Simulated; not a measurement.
System: Co.

The calculation's input:

```
crystal:
  lattice:
    - [0.0, 2.3661647433, 2.3661647433]
    - [2.3661647433, 0.0, 2.3661647433]
    - [2.3661647433, 2.3661647433, 0.0]
  atoms:
    - { symbol: Co, position: [0.125, 0.125, 0.125], spin: -1.659 }
    - { symbol: Co, position: [0.875, 0.875, 0.875], spin: -1.659 }
hamiltonian:
  xc: pbe
  pseudopotentials:
    kind: paw
    paw:
      Co: "pseudopotentials/Co.paw"
basis:
  ecutwfc: 420
  fft_grid_basis: typed
kpoints:
  mp_grid: { grid: [12, 12, 12], shift: [0, 0, 0] }
magnetization:
  spin_polarized: true
scf:
  occupations: { method: fermi_dirac, width: 0.05 }
  lower_state_search: "off"
output:
  stress: true
  write_density: true
  write_potential: true
  elf: true
  volumetric_format: npy
```

Command:

```sh
dft run input.yaml --threads 1 --pin off --max-ram 3584MiB --backend cpu --events-out ev --progress --plain --runs-dir out
```

Below, planes, directions and counts refer to the conventional cell (a = 4.73 Å, b = 4.73 Å, c = 4.73 Å, α = 90.00°, β = 90.00°, γ = 90.00°).

Space group Fd-3m; set up as Co, diamond; a generated structure, not necessarily the stable one; changed on purpose from its base cell (volume × 0.88); computed pressure about 20 GPa in this cell; the program warned that a starting moment wasn't kept; spin-polarised, but the moments vanished.

These are results of DFT, PBE, plane waves (420 eV) with PAW, scalar-relativistic, not measurements.

What will maps of the valence pseudo-density and electron localisation function show?

Answer. Co–Co (2.05 Å): ρ is about 0.78 e/Å³ halfway; the ELF is about 0.25 at the midpoint; no shared electron pair shows on this line.

Does the calculation give a band gap?

Answer. It is gapless in this calculation (a metal or semimetal).

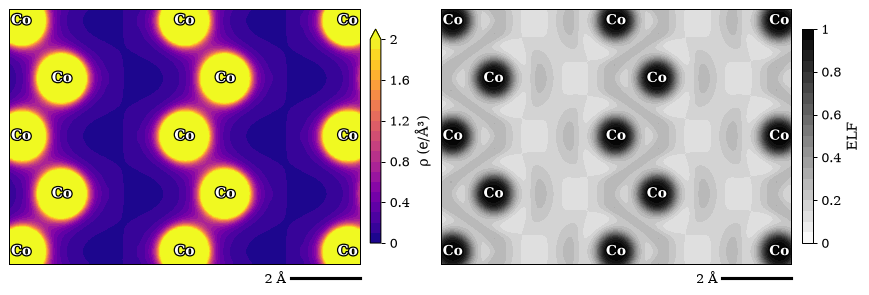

Computed valence pseudo-density and electron localisation function on the (101) plane of the conventional cell, in this order. 

Core electrons are frozen (PAW), and the valence fields are smoothed inside the atomic spheres.

Run time: the PBE equation of state behind this (2 atoms in its input) needed 17 s (wall time) on one thread of Intel Xeon Platinum 8259CL (Skylake/Cascade Lake). The host was shared with other jobs. The program was a development build.
